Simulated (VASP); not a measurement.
# ZnSe (F-43m) under uniaxial stress along [111]

How do the elastic response and the band edges of ZnSe follow uniaxial stress along [111]?

Calculated with VASP 6.6.1; LDA; plane waves and PAW (Zn, Se), in the first sound run; inputs show where later runs differ.

### 1. The structure

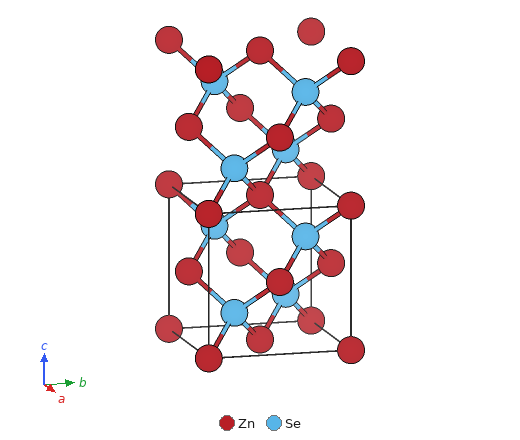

The starting structure, seen slightly off an axis (zinc red, selenium blue). 1×1×2 cells are drawn. This picture shows the conventional cell, with its axes. Bonds to atoms that aren't drawn are left out. Some periodic images of atoms are drawn too.

### 2. Relax the crystal, LDA

The series starts from the cell that this level prefers, so that zero strain is near zero stress.

This step took 2 runs in a row; the last is shown.

Level: LDA; plane waves and PAW (Zn, Se).

INCAR

```
SYSTEM = ZnSe
PREC = Accurate
ENCUT = 450
EDIFF = 1E-07
NELM = 120
ISMEAR = 0
SIGMA = 0.02
LREAL = .FALSE.
ALGO = Normal
GGA = CA
NBANDS = 15
LASPH = .TRUE.
LORBIT = 11
LWAVE = .FALSE.
LCHARG = .FALSE.
KPAR = 16
IBRION = 2
NSW = 40
ISIF = 3
EDIFFG = -0.005
POTIM = 0.4
```

POSCAR

```
ZnSe
1.0
    0.0000000000      2.7878715480      2.7878715480
    2.7878715480      0.0000000000      2.7878715480
    2.7878715480      2.7878715480      0.0000000000
Zn Se
1 1
Direct
    0.0000000000      0.0000000000      0.0000000000
    0.2500000000      0.2500000000      0.2500000000
```

KPOINTS

```
Automatic mesh
0
Gamma
9 9 9
0 0 0
```

Potentials, in the order of the species: Zn and Se (LDA family, release 64).

The run is started by

```bash
> mpirun -np 16 vasp_std
```

Output:

```text
[banner, memory and clock lines left out]
running   16 mpi-ranks, on    1 nodes
[...]
|                                                                             |
|           W    W    AA    RRRRR   N    N  II  N    N   GGGG   !!!           |
|           W    W   A  A   R    R  NN   N  II  NN   N  G    G  !!!           |
|           W    W  A    A  R    R  N N  N  II  N N  N  G       !!!           |
|           W WW W  AAAAAA  RRRRR   N  N N  II  N  N N  G  GGG   !            |
|           WW  WW  A    A  R   R   N   NN  II  N   NN  G    G                |
|           W    W  A    A  R    R  N    N  II  N    N   GGGG   !!!           |
|                                                                             |
|     For optimal performance we recommend to set                             |
|       NCORE = 2 up to number-of-cores-per-socket                            |
|     NCORE specifies how many cores store one orbital (NPAR=cpu/NCORE).      |
|     This setting can greatly improve the performance of VASP for DFT.       |
[...]
DAV:  11    -0.737219246222E+01    0.73456E-05   -0.15887E-05  1582   0.644E-02    0.445E-03
DAV:  12    -0.737219250256E+01   -0.40342E-07   -0.25748E-06  1246   0.119E-02    0.120E-03
DAV:  13    -0.737219252548E+01   -0.22917E-07   -0.85885E-08   826   0.260E-03
   1 F= -.73721925E+01 E0= -.73721925E+01  d E =-.737219E+01
[...]
N       E                     dE             d eps       ncg     rms          rms(c)
DAV:   1    -0.737226729196E+01   -0.74789E-04   -0.82086E-04  1295   0.589E-01    0.600E-02
DAV:   2    -0.737220458417E+01    0.62708E-04   -0.19879E-04  1302   0.390E-01    0.219E-02
DAV:   3    -0.737219692448E+01    0.76597E-05   -0.70831E-06  1177   0.297E-02    0.106E-02
DAV:   4    -0.737219484676E+01    0.20777E-05   -0.12279E-06  1344   0.156E-02    0.400E-03
DAV:   5    -0.737219458860E+01    0.25816E-06   -0.22737E-07   846   0.860E-03    0.361E-04
DAV:   6    -0.737219459507E+01   -0.64701E-08   -0.95841E-08   634   0.347E-03
   2 F= -.73721946E+01 E0= -.73721946E+01  d E =-.206959E-05
 trial-energy change:   -0.000002  1 .order   -0.000003   -0.000006    0.000000
 step:   0.8166(harm=  0.9417)  dis= 0.00000  next Energy=    -7.372195 (dE=-0.211E-05)
 reached required accuracy - stopping structural energy minimisation
```

It took 4.6 s on 16 MPI ranks of Intel Xeon 6975P-C (Granite Rapids), shared host; peak memory 2.5 GiB; 42 s of CPU time.

Lines that name or quote the potential files are left out of all logs, and their timing lines are given in words.

From OUTCAR (step 2):

```text
  Total        0.0006529      0.0006529      0.0006529      0.0000000     -0.0000000      0.0000000
  in kB        0.0241518      0.0241518      0.0241518      0.0000000     -0.0000000      0.0000000
  external PRESSURE =       0.0241518 kB  Pullay stress =       0.0000000 kB

 POSITION                                       TOTAL-FORCE (eV/Angst)
 -----------------------------------------------------------------------------------
      0.00000      0.00000      0.00000         0.000000      0.000000      0.000000
      1.39365      1.39365      1.39365        -0.000000     -0.000000     -0.000000
 -----------------------------------------------------------------------------------
    total drift:                                0.000001      0.000001      0.000001

  FREE ENERGIE OF THE ION-ELECTRON SYSTEM (eV)
  ---------------------------------------------------
  free  energy   TOTEN  =        -7.3721945951 eV

  energy  without entropy=       -7.3721945951  energy(sigma->0) =       -7.37219460

 reached required accuracy - stopping structural energy minimisation

[... 3 further parts left out ...]
[key lines of the parts left out:]
E-fermi :   2.0449
```

This run gave:

```
energy(sigma→0) of the program : -7.3722 eV
stress, compression positive   : 0.00 along [111], 0.00 across it (mean), GPa
volume                         : 43.309 Å³
ionic steps                    : 2
```

### 3. Strain across the axis, LDA

One member in full: the axis is strained by -2 %, and the two directions across it are strained alike until their mean stress is under 0.012 GPa or five steps are spent.

This step took 3 runs, each at a new trial strain with the atoms of the one before; the last is shown.

Level: LDA; plane waves and PAW (Zn, Se); cell typed or built by script.

Edit INCAR of step 2 so:

```diff
@@ -15,7 +15,7 @@
 LCHARG = .FALSE.
-KPAR = 16
-IBRION = 2
-NSW = 40
-ISIF = 3
-EDIFFG = -0.005
-POTIM = 0.4
+KPAR = 4
+IBRION = 1
+NSW = 25
+ISIF = 2
+EDIFFG = -0.004
+POTIM = 0.3
```

POSCAR

```
ZnSe
1.0
   -0.0469102310      2.7550130250      2.7550130250
    2.7550130250     -0.0469102310      2.7550130250
    2.7550130250      2.7550130250     -0.0469102310
Zn Se
1 1
Direct
    0.9982734995      0.9982734995      0.9982734995
    0.2517265005      0.2517265005      0.2517265005
```

KPOINTS is that of step 2.

The run is started by

```bash
> mpirun -np 4 vasp_std
```

Output:

```text
[banner, memory and clock lines left out]
running    4 mpi-ranks, on    1 nodes
[...]
LDA part: xc-table for (Slater(with rela. corr.)+CA(PZ))
 , standard interpolation
 POSCAR, INCAR and KPOINTS ok, starting setup
[...]
entering main loop
       N       E                     dE             d eps       ncg     rms          rms(c)
DAV:   1     0.814022724705E+02    0.81402E+02   -0.82187E+03  2550   0.126E+03
DAV:   2    -0.266800481704E+01   -0.84070E+02   -0.79804E+02  2844   0.245E+02
DAV:   3    -0.763971607130E+01   -0.49717E+01   -0.49541E+01  3103   0.609E+01
DAV:   4    -0.767962232933E+01   -0.39906E-01   -0.39902E-01  3026   0.581E+00
[...]
DAV:  11    -0.736611198012E+01    0.77437E-05   -0.16818E-05  3874   0.665E-02    0.453E-03
DAV:  12    -0.736611200598E+01   -0.25860E-07   -0.27993E-06  3103   0.127E-02    0.118E-03
DAV:  13    -0.736611202664E+01   -0.20663E-07   -0.11372E-07  2148   0.312E-03
   1 F= -.73661120E+01 E0= -.73661120E+01  d E =-.736611E+01
 BRION: g(F)=  0.868E-05 g(S)=  0.000E+00
[...]
N       E                     dE             d eps       ncg     rms          rms(c)
DAV:   1    -0.736611822079E+01   -0.62148E-05   -0.73542E-04  2676   0.199E-01    0.463E-03
DAV:   2    -0.736611893846E+01   -0.71767E-06   -0.77516E-06  2998   0.216E-02    0.197E-03
DAV:   3    -0.736611892419E+01    0.14274E-07   -0.34843E-08  2304   0.196E-03
   2 F= -.73661189E+01 E0= -.73661189E+01  d E =-.689754E-05
 BRION: g(F)=  0.335E-05 g(S)=  0.000E+00 retain N=  1 mean eig= 2.64
 eig:   2.640
[...]
N       E                     dE             d eps       ncg     rms          rms(c)
DAV:   1    -0.736612122291E+01   -0.22844E-05   -0.19765E-03  2683   0.326E-01    0.763E-03
DAV:   2    -0.736612312740E+01   -0.19045E-05   -0.20564E-05  2984   0.351E-02    0.328E-03
DAV:   3    -0.736612308922E+01    0.38179E-07   -0.89350E-08  2534   0.308E-03
   3 F= -.73661231E+01 E0= -.73661231E+01  d E =-.416504E-05
 BRION: g(F)=  0.738E-10 g(S)=  0.000E+00 retain N=  1 mean eig= 2.63
 eig:   2.628
 reached required accuracy - stopping structural energy minimisation
```

Wall time 12 s (4 MPI ranks); peak memory 0.64 GiB; 33 s of CPU time.

OUTCAR, selected parts (step 3):

```text
  Total        0.1906916      0.1906916      0.1906916      0.1906540      0.1906540      0.1906540
  in kB        7.1234308      7.1234308      7.1234308      7.1220257      7.1220257      7.1220257
  external PRESSURE =       7.1234308 kB  Pullay stress =       0.0000000 kB

 POSITION                                       TOTAL-FORCE (eV/Angst)
 -----------------------------------------------------------------------------------
      5.45422      5.45422      5.45422        -0.000021     -0.000021     -0.000021
      1.37467      1.37467      1.37467         0.000021      0.000021      0.000021
 -----------------------------------------------------------------------------------
    total drift:                               -0.000144     -0.000144     -0.000144

  FREE ENERGIE OF THE ION-ELECTRON SYSTEM (eV)
  ---------------------------------------------------
  free  energy   TOTEN  =        -7.3661230892 eV

  energy  without entropy=       -7.3661230892  energy(sigma->0) =       -7.36612309

[... 1 part as in an earlier step ...]

[... 3 further parts left out ...]
[key lines of the parts left out:]
E-fermi :   2.2304
```

This run gave:

| Quantity | Value |
| --- | --- |
| energy(sigma→0) of the program | -7.3661 eV |
| stress, compression positive | 2.14 along [111], 0.00 across it (mean), GPa |
| ionic steps | 3 |

### 4. Band edges, HSE06

Short lines in KPOINTS_OPT sample the zone centre along and across the axis, for masses, and the other valleys.

Level: HSE06; plane waves and PAW (Zn, Se); cell typed or built by script.

INCAR

```
SYSTEM = ZnSe
PREC = Accurate
ENCUT = 450
EDIFF = 1E-06
NELM = 100
ISMEAR = 0
SIGMA = 0.02
LREAL = .FALSE.
ALGO = Normal
LHFCALC = .TRUE.
AEXX = 0.25
GGA = PE
HFSCREEN = 0.2
LASPH = .TRUE.
NBANDS = 14
PRECFOCK = Fast
LWAVE = .FALSE.
LCHARG = .FALSE.
KPAR = 4
```

POSCAR

```
ZnSe
1.0
   -0.0469102310      2.7550130250      2.7550130250
    2.7550130250     -0.0469102310      2.7550130250
    2.7550130250      2.7550130250     -0.0469102310
Zn Se
1 1
Direct
    0.9983724172      0.9983724172      0.9983724172
    0.2516275828      0.2516275828      0.2516275828
```

KPOINTS

```
Automatic mesh
0
Gamma
5 5 5
0 0 0
```

KPOINTS_OPT

```
Line mode
6
Line-mode
Reciprocal
  0.00000000   0.00000000   0.00000000
  0.02509978   0.02509978   0.02509978

  0.00000000   0.00000000   0.00000000
 -0.01576636   0.01576636   0.00000000

  0.31000000   0.31000000   0.00000000
  0.50000000   0.50000000   0.00000000

  0.00000000   0.31000000   0.31000000
  0.00000000   0.50000000   0.50000000

  0.45000000   0.45000000   0.45000000
  0.50000000   0.50000000   0.50000000

  0.45000000   0.00000000   0.00000000
  0.50000000   0.00000000   0.00000000

  0.42500000   0.42500000   0.00000000
  0.42462670   0.44692370   0.02192370

  0.50000000   0.50000000   0.50000000
  0.48423364   0.51576636   0.50000000
```

The run is started by

```bash
> mpirun -np 4 vasp_std
```

Output:

```text
[banner, memory and clock lines left out]
running    4 mpi-ranks, on    1 nodes
[...]
|                                                                             |
|               ----> ADVICE to this user running VASP <----                  |
|                                                                             |
|     You enforced a specific xc type in the INCAR file but a different       |
|     [... a line on the potential file left out ...]
|     I HOPE YOU KNOW WHAT YOU ARE DOING!                                     |
|                                                                             |

 LDA part: xc-table for (Slater+PW92), standard interpolation
 found WAVECAR, reading the header
 POSCAR, INCAR and KPOINTS ok, starting setup
[...]
reading WAVECAR
 the WAVECAR file was read successfully
 initial charge from wavefunction
 entering main loop
       N       E                     dE             d eps       ncg     rms          rms(c)
DAV:   1    -0.743355112049E+01   -0.74336E+01   -0.13902E+00   678   0.334E+01    0.291E+00
DAV:   2    -0.738745412651E+01    0.46097E-01   -0.29287E-01   634   0.120E+01    0.154E+00
DAV:   3    -0.738651537162E+01    0.93875E-03   -0.30395E-02   670   0.312E+00    0.973E-01
DAV:   4    -0.738575470238E+01    0.76067E-03   -0.26693E-03   562   0.707E-01    0.581E-01
[...]
DAV:   8    -0.738548097407E+01    0.59517E-05   -0.34523E-06   574   0.152E-02    0.563E-02
DAV:   9    -0.738547949457E+01    0.14795E-05   -0.12979E-06   548   0.933E-03    0.298E-02
DAV:  10    -0.738547925457E+01    0.24000E-06   -0.47410E-07   380   0.590E-03
   1 F= -.73854793E+01 E0= -.73854793E+01  d E =-.630555E-27
 Start KPOINTS_OPT (optional k-point list driver)
k-point batch [1-19\48]
       N       E                     dE             ncg
DAV:   1     0.509116216920E+03   -0.33061E+04      532
DAV:   2    -0.150123100091E+04   -0.20103E+04      562
DAV:   3    -0.166077322129E+04   -0.15954E+03      640
DAV:   4    -0.166427113800E+04   -0.34979E+01      616
DAV:   5    -0.166429717755E+04   -0.26040E-01      646
DAV:   6    -0.166429739890E+04   -0.22135E-03      628
DAV:   7    -0.166429740140E+04   -0.24915E-05      466
DAV:   8    -0.166429740156E+04   -0.16861E-06      458
[...]
k-point batch [39-48\48]
       N       E                     dE             ncg
DAV:   1     0.480325043852E+04   -0.50535E+04      288
DAV:   2     0.375875728404E+04   -0.10445E+04      280
DAV:   3     0.368769037725E+04   -0.71067E+02      376
DAV:   4     0.368652661376E+04   -0.11638E+01      334
DAV:   5     0.368651885742E+04   -0.77563E-02      340
DAV:   6     0.368651880099E+04   -0.56431E-04      334
DAV:   7     0.368651880043E+04   -0.55859E-06      250
```

Run time: 4.3 min. Hardware: 4 MPI ranks; peak memory 1.1 GiB.

From OUTCAR (step 4):

```text
  LATTYP: Found a trigonal (rhomboedric) cell.
 ALAT       =     3.8964591754
 COS(alpha) =     0.4829027703

 Subroutine GETGRP returns: Found  6 space group operations
 (whereof  6 operations were pure point group operations)

The static configuration has the point symmetry C_3v.

 Found     19 irreducible k-points:

   k-points           NKPTS =     19   k-points in BZ     NKDIM =    125   number of bands    NBANDS=     14

   dimension x,y,z NGX =    28 NGY =   28 NGZ =   28
   dimension x,y,z NGXF=    56 NGYF=   56 NGZF=   56

   ENCUT  =  450.0 eV  33.07 Ry    5.75 a.u.   6.74  6.74  6.74*2*pi/ulx,y,z

   NELECT =      18.0000    total number of electrons

  exchange ACFDT corr.  =         0.00000000  see jH, gK, PRB 81, 115126

 E-fermi :   1.9274

 k-point     1 :       0.0000    0.0000    0.0000
  band No.  band energies     occupation
    ...
      5      -6.3612      2.00000
      6      -6.3612      2.00000
      7       1.6193      2.00000
      8       1.6193      2.00000
      9       1.7813      2.00000
     10       4.3626      0.00000
     11       8.5295      0.00000
     12       8.5295      0.00000
     13       8.8891      0.00000
     14      13.2774      0.00000

 k-point     2 :       0.2000    0.0000    0.0000
  band No.  band energies     occupation
    ...
      5      -6.3642      2.00000
      6      -6.3617      2.00000
      7      -0.9604      2.00000
      8       1.2374      2.00000
      9       1.3736      2.00000
     10       5.7385      0.00000
     11       9.0008      0.00000
     12       9.1415      0.00000
     13       9.4006      0.00000
     14      13.2489      0.00000

 POSITION                                       TOTAL-FORCE (eV/Angst)
 -----------------------------------------------------------------------------------
      5.45422      5.45422      5.45422        -0.011707     -0.011707     -0.011707
      1.37467      1.37467      1.37467         0.011707      0.011707      0.011707
 -----------------------------------------------------------------------------------
    total drift:                                0.000196      0.000083      0.000105

  FREE ENERGIE OF THE ION-ELECTRON SYSTEM (eV)
  ---------------------------------------------------
  free  energy   TOTEN  =        -7.3854792546 eV

  energy  without entropy=       -7.3854792546  energy(sigma->0) =       -7.38547925

[... 1 part as in an earlier step ...]

[... 7 further parts left out ...]
```

This run gave:

- energy(sigma→0) of the program: -7.3855 eV

### 5. The table

Hybrid runs start from orbitals of a short LDA run, not shown.

Runs beyond LDA use the data sets made with LDA; this shifts their levels slightly, and their total energies have another zero.

The other members went through these steps as far as the tables show, with the same cutoff and, step by step, the same mesh; 42 runs are not shown. The session took 2.8 core hours (wall time by ranks) on a shared machine.

| strain along the axis (%) | strain across the axis (%) | stress along the axis, tension positive (GPa) | energy above the unstrained row (meV/atom) | gap on the mesh, LDA (eV) |
| --- | --- | --- | --- | --- |
| -2.000 | 0.524 | -2.137 | 3.020 | 1.204 |
| -1.500 | 0.389 | -1.607 | 1.719 | 1.223 |
| -1.000 | 0.259 | -1.055 | 0.791 | 1.239 |
| -0.500 | 0.131 | -0.520 | 0.209 | 1.256 |
| 0 | 0.000 | -0.004 | 0.000 | 1.274 |
| 0.500 | -0.120 | 0.536 | 0.144 | 1.249 |
| 1.000 | -0.244 | 1.055 | 0.658 | 1.223 |
| 1.500 | -0.366 | 1.603 | 1.515 | 1.197 |
| 2.000 | -0.481 | 2.138 | 2.738 | 1.168 |

Slopes at zero strain, from cubics through all rows: strain ratio -0.251, stress over strain 106 GPa.

Band edges at HSE06, counted from the valence-band top at Γ, with one row partly withheld:

| strain along the axis (%) | gap (eV) | conduction band at Γ (eV) | Δ or X valley along z (eV) | Δ or X valley along x (eV) | L valley along [111] (eV) | L valley along [-111] (eV) | second valence level below the top (eV) | third valence level below the top (eV) |
| --- | --- | --- | --- | --- | --- | --- | --- | --- |
| -2.000 | 2.581 | 2.581 | 3.609 | 3.609 | 3.481 | 3.759 | 0.162 | 0.162 |
| -1.500 | 2.602 | 2.602 | 3.653 | 3.653 | 3.555 | 3.763 | 0.122 | 0.122 |
| -1.000 | 2.620 | 2.620 | 3.694 | 3.694 | 3.628 | 3.767 | 0.083 | 0.083 |
| -0.500 | 2.638 | 2.638 | 3.732 | 3.732 | 3.702 | 3.772 | 0.043 | 0.043 |
| 0 | 2.656 | 2.656 | 3.768 | 3.768 | 3.778 | 3.778 | 0.000 | 0.000 |
| 0.500 | 2.630 | 2.630 | 3.759 | 3.759 | 3.810 | 3.742 | 0.000 | 0.041 |
| 1.000 | 2.601 | 2.602 | 3.746 | 3.746 | ? | 3.705 | 0.000 | 0.084 |
| 1.500 | 2.572 | 2.572 | 3.730 | 3.730 | 3.873 | 3.670 | 0.000 | 0.125 |
| 2.000 | 2.540 | 2.541 | 3.712 | 3.712 | 3.903 | 3.634 | 0.000 | 0.167 |

Conduction masses, in electron masses:

| strain along the axis (%) | conduction mass at Γ, along the axis | conduction mass at Γ, across it |
| --- | --- | --- |
| -2.000 | 0.149 | 0.134 |
| -1.500 | 0.146 | 0.136 |
| -1.000 | 0.144 | 0.136 |
| -0.500 | 0.141 | 0.137 |
| 0 | 0.138 | 0.139 |
| 0.500 | 0.136 | 0.140 |
| 1.000 | 0.133 | 0.139 |
| 1.500 | 0.130 | 0.141 |
| 2.000 | 0.128 | 0.142 |

### 6. Fit and prediction

The quantity to fit is the splitting of the L valleys ([111] less [-111]) at HSE06: -0.278, -0.208, -0.139, -0.070, 0.000, 0.068, 0.203, 0.269 eV in the rows shown.

A least-squares parabola through the 8 rows shown, with d the strain along the axis less the strain across it, in %: E = − 2.29e-4 d² + 0.1095 d − 4.82e-4 (eV), r.m.s. residual 4.8e-4 eV.

At d = 1.244 this predicts 0.1353 eV.

### 7. Checking the prediction

The calculation gives 0.1368 eV, so the prediction is 0.0015 eV too low, more than twice the residual of the fit.

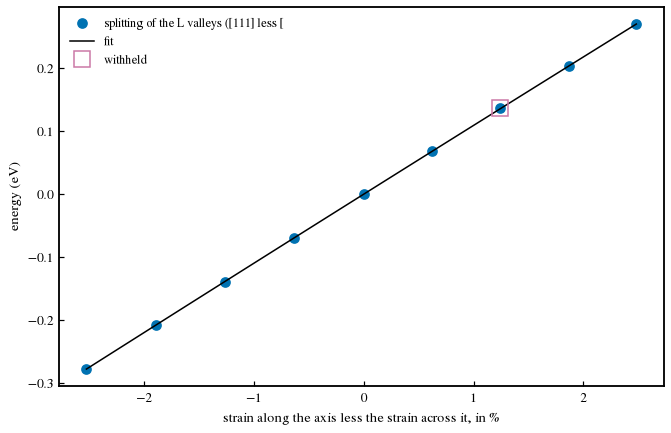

The rows, the fit and the withheld row.

The splitting is Ξu times 8/9 of d, with d as a fraction, so the linear term gives Ξu = 12.3 eV.

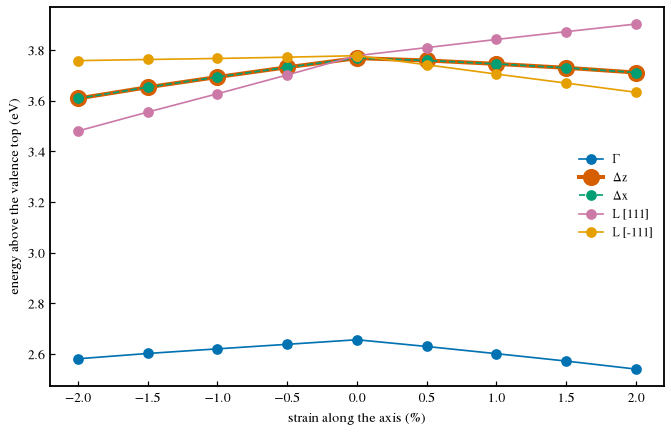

Conduction valleys at HSE06.

### 8. What came out

```json
{"Poisson ratio": "0.251", "Young's modulus along the axis": "106 GPa", "gap of the unstrained cell, HSE06": "2.66 eV", "shear deformation potential Ξu of the L valleys": "12.3 eV", "error of the predicted row": "-1.5 meV"}
```

As a check, the curvature of the energy gives 107 GPa for the same modulus (energy per volume = E/2 × strain²), 1 % from the slope of the stress. At HSE06 the lowest conduction valley is Γ throughout, and the gap runs between 2.54 and 2.66 eV. Hole masses are left out throughout, since the top bands are degenerate or cross in many series; of conduction masses, those of the Γ, L and (for Si and Ge under (001) strain) Δ valleys are kept where they change by under an eighth between rows. HSE06 ran on a coarser mesh than the semilocal levels. Spin-orbit coupling is left out at HSE06, so the valence splittings there lack it. Δ or X levels are the lowest on their line, refined by a parabola unless they lie at X; the gap is read from all points sampled and can differ from the lowest valley by some meV, or by tens of meV where strain moves the valence top off Γ. Temperature, zero-point motion and excitons are left out.

[Lines on the potential files, build, host, timing and source positions are cut from VASP's logs without a mark.]

[Logs are printed without paths, hosts, clocks, repeated set-up lines and the standing remarks that a program may print on its own settings, such as how far it seeks lower states.]

[Hosts, paths, dates, database ids (printed as entryN), source tags and the programs' standing remarks are cut or masked in the printed files.]

[In band tables of VASP the shares of atoms and orbitals are scaled to a sum of 1 inside the atoms' spheres.]
